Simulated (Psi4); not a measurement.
## Single-point calculation of C2H4SSi

- system: C2H4SSi, SMILES [SiH3]C#CS
- method: B3LYP/6-31G*, RKS (Psi4 1.11)

The geometry comes from this level: PBE0-D4/def2-TZVP.

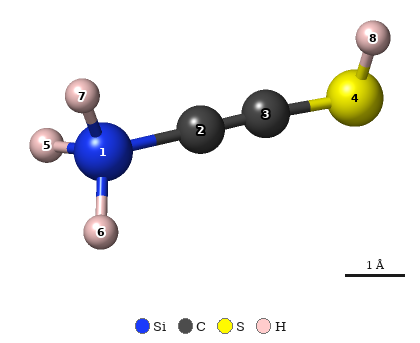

The input geometry (ball-and-stick view, seen at a tilt; atoms are numbered from 1 in the order of the input). Bond lengths as drawn: C–C 1.21 Å, C–S 1.68 Å, C–Si 1.82 Å, H–S 1.35 Å and H–Si 1.48 Å.

Key numbers:

```json
{"quantity": "outcome", "value": "converged"}
{"quantity": "total energy", "value": "−766.229805 hartree"}
{"quantity": "basis functions", "value": "76"}
{"quantity": "HOMO", "value": "−6.56 eV"}
{"quantity": "LUMO", "value": "−0.61 eV"}
{"quantity": "dipole moment", "value": "1.12 D"}
{"quantity": "hardware", "value": "1 thread of Intel Xeon (Sapphire Rapids), 16 GiB of memory available, shared host"}
{"quantity": "wall time", "value": "5.7 s"}
{"quantity": "peak memory", "value": "0.53 GiB"}
```

Input file (run.py):
```python
import psi4

psi4.set_memory('1600 MB')
psi4.set_num_threads(1)
psi4.set_output_file('output.dat', False)

m = psi4.geometry("""
0 1
Si    -0.315300     1.472200    -0.615100
C     -0.112800    -0.194000     0.079300
C      0.040500    -1.305700     0.541200
S      0.116100    -2.848300     1.189600
H     -1.151000     1.412300    -1.840200
H     -0.967800     2.361000     0.378600
H      1.025200     2.010600    -0.955600
H      1.457300    -2.965300     1.166400
units angstrom
symmetry c1
""")

psi4.set_options({
    'basis': '6-31G*',
    'reference': 'rks',
    'scf_type': 'df',
    'guess': 'sap',
})

e_tot, wfn = psi4.energy('B3LYP', return_wfn=True)
print(f'B3LYP energy: {e_tot:.10f} Eh')
```

Command:
```bash
python run.py
```

Output:
```
Psi4 1.11 release

   => Loading Basis Set <=

    Name: 6-31G*
    Role: ORBITAL
    Keyword: BASIS

         ---------------------------------------------------------
                                   SCF
                              RKS Reference
                        1 Threads,   1525 MiB Core
         ---------------------------------------------------------

  ==> Geometry <==

    Molecular point group: c1
    Full point group: C1

    Geometry (in Angstrom), charge = 0, multiplicity = 1:

       Center              X                  Y                   Z               Mass
    ------------   -----------------  -----------------  -----------------  -----------------
         SI          -0.251533206221     2.211390080553    -0.922109426781    27.976926534650
         C           -0.049033206221     0.545190080553    -0.227709426781    12.000000000000
         C            0.104266793779    -0.566509919447     0.234190573219    12.000000000000
         S            0.179866793779    -2.109109919447     0.882590573219    31.972071174400
         H           -1.087233206221     2.151490080553    -2.147209426781     1.007825032230
         H           -0.904033206221     3.100190080553     0.071590573219     1.007825032230
         H            1.088966793779     2.749790080553    -1.262609426781     1.007825032230
         H            1.521066793779    -2.226109919447     0.859390573219     1.007825032230

  Running in c1 symmetry.

  Rotational constants: A =      2.20025  B =      0.04505  C =      0.04484 [cm^-1]
  Rotational constants: A =  65961.69912  B =   1350.58382  C =   1344.26387 [MHz]
  Nuclear repulsion =  164.721086815611926

  Charge       = 0
  Multiplicity = 1
  Electrons    = 46
  Nalpha       = 23
  Nbeta        = 23

  ==> Algorithm <==

  SCF Algorithm Type is DF.
  DIIS enabled.
  MOM disabled.
  Fractional occupation disabled.
  Guess Type is SAP.
  Energy threshold   = 1.00e-06
  Density threshold  = 1.00e-06
  Integral threshold = 1.00e-12

  ==> Primary Basis <==

  Basis Set: 6-31G*
    Blend: 6-31G*
    Number of shells: 36
    Number of basis functions: 76
    Number of Cartesian functions: 76
    Spherical Harmonics?: false
    Max angular momentum: 2

  ==> DFT Potential <==

   => LibXC <=

    Version 7.1.2

   => Composite Functional: B3LYP <=

    B3LYP Hyb-GGA Exchange-Correlation Functional

    Deriv               =              1
    GGA                 =           TRUE
    Meta                =          FALSE

    Exchange Hybrid     =           TRUE
    MP2 Hybrid          =          FALSE

   => Exchange Functionals <=

    0.0800   Slater exchange
    0.7200         Becke 88

   => Exact (HF) Exchange <=

    0.2000               HF

   => Correlation Functionals <=

    0.1900   Vosko, Wilk & Nusair (VWN5_RPA)
    0.8100   Lee, Yang & Parr

   => LibXC Density Thresholds  <==

    XC_HYB_GGA_XC_B3LYP:  1.00E-15

   => Molecular Quadrature <=

    Radial Scheme          =       TREUTLER
    Pruning Scheme         =           NONE
    Nuclear Scheme         =       TREUTLER

    Blocking Scheme        =         OCTREE
    BS radius alpha        =              1
    Pruning alpha          =              1
    Radial Points          =             75
    Spherical Points       =            302
    Total Points           =         172851
    Total Blocks           =           1356
    Max Points             =            256
    Max Functions          =             74
    Weights Tolerance      =       1.00E-15

   => Loading Basis Set <=

    Name: (6-31G* AUX)
    Role: JKFIT
    Keyword: DF_BASIS_SCF

  ==> Integral Setup <==

  DFHelper Memory: AOs need 0.025 GiB; user supplied 0.833 GiB.
  SCF_SUBTYPE=INCORE selected. In-core MEM_DF algorithm will be used.
  Using in-core AOs.

  ==> MemDFJK: Density-Fitted J/K Matrices <==

    J tasked:                   Yes
    K tasked:                   Yes
    wK tasked:                   No
    Memory [MiB]:               853
    Algorithm:                 Core
    Schwarz Cutoff:           1E-12
    Mask sparsity (%):       4.2936
    Fitting Condition:        1E-10

   => Auxiliary Basis Set <=

  Basis Set: (6-31G* AUX)
    Blend: CC-PVDZ-JKFIT
    Number of shells: 156
    Number of basis functions: 522
    Number of Cartesian functions: 522
    Spherical Harmonics?: false
    Max angular momentum: 3

  Cached 100.0% of DFT collocation blocks in 0.284 [GiB].

  Minimum eigenvalue in the overlap matrix is 8.2924357684E-04.
  Reciprocal condition number of the overlap matrix is 1.3477296540E-04.
    Using symmetric orthogonalization.

  ==> Pre-Iterations <==

  ==> SAP guess <==

   => Molecular Quadrature <=

    Radial Scheme          =       TREUTLER
    Pruning Scheme         =           NONE
    Nuclear Scheme         =       TREUTLER

    Blocking Scheme        =         OCTREE
    BS radius alpha        =              1
    Pruning alpha          =              1
    Radial Points          =             75
    Spherical Points       =            302
    Total Points           =         172851
    Total Blocks           =           1356
    Max Points             =            256
    Max Functions          =             74
    Weights Tolerance      =       1.00E-15

   -------------------------------------------------------
    Irrep   Nso     Nmo     Nalpha   Nbeta   Ndocc  Nsocc
   -------------------------------------------------------
     A         76      76      23      23      23       0
   -------------------------------------------------------
    Total      76      76      23      23      23       0
   -------------------------------------------------------

  ==> Iterations <==

                           Total Energy        Delta E     RMS |[F,P]|

   @DF-RKS iter   1:  -763.55202527568713   -7.63552e+02   2.75588e-02 DIIS/ADIIS
   @DF-RKS iter   2:  -745.11641177805643    1.84356e+01   4.24496e-02 DIIS/ADIIS
   @DF-RKS iter   3:  -766.08459077009968   -2.09682e+01   5.27443e-03 DIIS/ADIIS
   @DF-RKS iter   4:  -765.99337407572227    9.12167e-02   8.67635e-03 DIIS/ADIIS
   @DF-RKS iter   5:  -766.21438531844785   -2.21011e-01   2.32762e-03 DIIS/ADIIS
   @DF-RKS iter   6:  -766.22906668087035   -1.46814e-02   4.75398e-04 DIIS/ADIIS
   @DF-RKS iter   7:  -766.22978765744392   -7.20977e-04   6.64707e-05 DIIS
   @DF-RKS iter   8:  -766.22980338988043   -1.57324e-05   2.22166e-05 DIIS
   @DF-RKS iter   9:  -766.22980520368549   -1.81381e-06   4.35315e-06 DIIS
   @DF-RKS iter  10:  -766.22980526802894   -6.43435e-08   1.20472e-06 DIIS
   @DF-RKS iter  11:  -766.22980527356890   -5.53996e-09   1.72949e-07 DIIS
  Energy and wave function converged.

  ==> Post-Iterations <==

   Electrons on quadrature grid:
      Ntotal   =   46.0000010441 ; deviation = 1.044e-06

    Orbital Energies [Eh]
    ---------------------

    Doubly Occupied:

       1A    -88.922974     2A    -66.139757     3A    -10.219163
       4A    -10.179639     5A     -7.985750     6A     -5.950842
       7A     -5.946916     8A     -5.940284     9A     -5.291312
      10A     -3.650124    11A     -3.649373    12A     -3.649258
      13A     -0.823131    14A     -0.723105    15A     -0.572009
      16A     -0.508453    17A     -0.416765    18A     -0.395173
      19A     -0.365653    20A     -0.361695    21A     -0.339790
      22A     -0.282636    23A     -0.241048

    Virtual:

      24A     -0.022563    25A      0.012483    26A      0.035810
      27A      0.039575    28A      0.070235    29A      0.115785
      30A      0.118825    31A      0.128751    32A      0.192696
      33A      0.232642    34A      0.234464    35A      0.246931
      36A      0.283444    37A      0.319730    38A      0.338307
      39A      0.347807    40A      0.537468    41A      0.543544
      42A      0.593879    43A      0.599536    44A      0.643468
      45A      0.662217    46A      0.667909    47A      0.686445
      48A      0.727258    49A      0.730435    50A      0.731541
      51A      0.773935    52A      0.910728    53A      0.920602
      54A      0.927267    55A      0.943610    56A      1.038083
      57A      1.075725    58A      1.121638    59A      1.136960
      60A      1.138997    61A      1.234163    62A      1.526280
      63A      1.539424    64A      1.544660    65A      1.614714
      66A      1.624778    67A      1.925937    68A      1.928733
      69A      2.421603    70A      2.548334    71A      2.553721
      72A      2.916213    73A      3.185141    74A      3.861168
      75A      4.235207    76A      4.394871

    Final Occupation by Irrep:
              A
    DOCC [    23 ]
    NA   [    23 ]
    NB   [    23 ]

  @DF-RKS Final Energy:  -766.22980527356890

   => Energetics <=

    Nuclear Repulsion Energy =            164.7210868156119261
    One-Electron Energy =               -1382.9070585080025921
    Two-Electron Energy =                 499.4580965887377033
    DFT Exchange-Correlation Energy =     -47.5019301699159513
    Empirical Dispersion Energy =           0.0000000000000000
    VV10 Nonlocal Energy =                  0.0000000000000000
    Total Energy =                       -766.2298052735688998

Computation Completed

Properties will be evaluated at   0.000000,   0.000000,   0.000000 [a0]

Properties computed using the SCF density matrix

 Multipole Moments:

 ------------------------------------------------------------------------------------
     Multipole            Electronic (a.u.)      Nuclear  (a.u.)        Total (a.u.)
 ------------------------------------------------------------------------------------

 L = 1.  Multiply by 2.5417464519 to convert [e a0] to [Debye]
 Dipole X            :         -0.1787084            0.5793381            0.4006297
 Dipole Y            :         -5.5787012            5.4067780           -0.1719232
 Dipole Z            :          2.3713828           -2.3206472            0.0507355
 Magnitude           :                                                    0.4389030

 ------------------------------------------------------------------------------------

	total time  =          5 seconds =       0.08 minutes
```

Standard output:
```
B3LYP energy: -766.2298052736 Eh
```

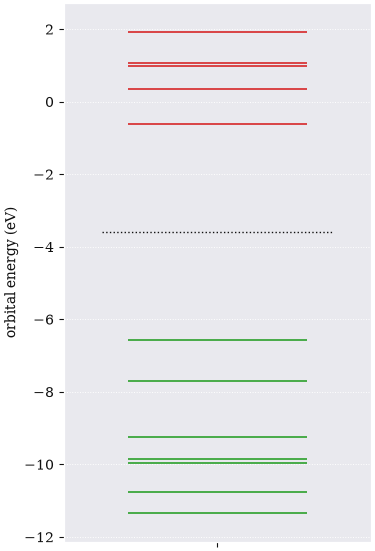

Orbital energies near the frontier; the dotted line parts filled from empty levels, and levels within 0.02 eV of each other stand side by side. Highest filled −6.56 eV, lowest empty −0.61 eV, 5.95 eV apart.
